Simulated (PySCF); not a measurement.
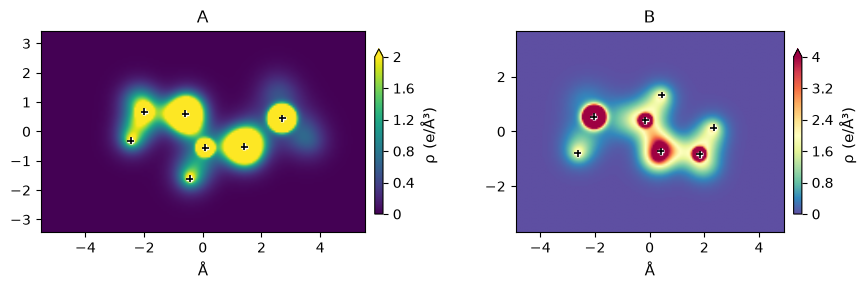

The electron density of 2 systems, each on a plane through atoms (crosses mark nuclei in the plane).

Level of theory: PBE0/def2-SVPD, SCF density, gas phase in PySCF.

System 1: CH$_{7}$BO$_{2}$Si (SMILES COBO[SiH3]), the plane of atoms C1, O2 and B3. Geometry: GFN2-xTB.

```xyz
12

C     2.2869   -0.1222    0.5611
O     0.9003    0.0783    0.4682
B     0.0833   -0.6468   -0.3178
O    -1.2207   -0.3770   -0.3196
Si   -2.3740    0.5892    0.2770
H     2.6136   -0.9694   -0.0483
H     2.5442   -0.3077    1.6067
H     2.7980    0.7832    0.2244
H     0.4840   -1.5231   -1.0062
H    -2.1518    0.9107    1.6879
H    -2.3888    1.8101   -0.5309
H    -3.5738   -0.2259    0.0921
```

System 2: C$_{2}$H$_{7}$NSi, the plane of atoms C1, N2 and C3. Geometry: GFN2-xTB.

```xyz
11

C    -2.0333   -0.0827    0.0896
N    -0.6704    0.0680    0.4881
C     0.2646   -0.0577   -0.3429
Si    2.0612    0.1454    0.1982
H    -2.5616    0.8414    0.3298
H    -2.4764   -0.8804    0.6879
H    -2.1584   -0.3115   -0.9795
H     0.0500   -0.2885   -1.4032
H     2.1190    0.4365    1.6244
H     2.7656   -1.1001   -0.1237
H     2.6450    1.2323   -0.5949
```

### Which map belongs to which system?

Panel A is system 1, CH$_{7}$BO$_{2}$Si: the plane holds C, O, B, Si and H. B–O (1.33 Å): ρ at the midpoint is about 2.2 e/Å³. Panel B is system 2, C$_{2}$H$_{7}$NSi: the plane holds C, N, Si and H. C–N (1.26 Å): ρ is about 2.9 e/Å³ halfway.

Cost: two timed runs behind this (TDDFT PBE0/def2-SVPD; inputs of 11 to 12 atoms) needed 11 s of wall time each, on one thread of AMD EPYC 9R45 or Intel Xeon Platinum 8488C. The hosts were shared with other jobs, which can slow a run.
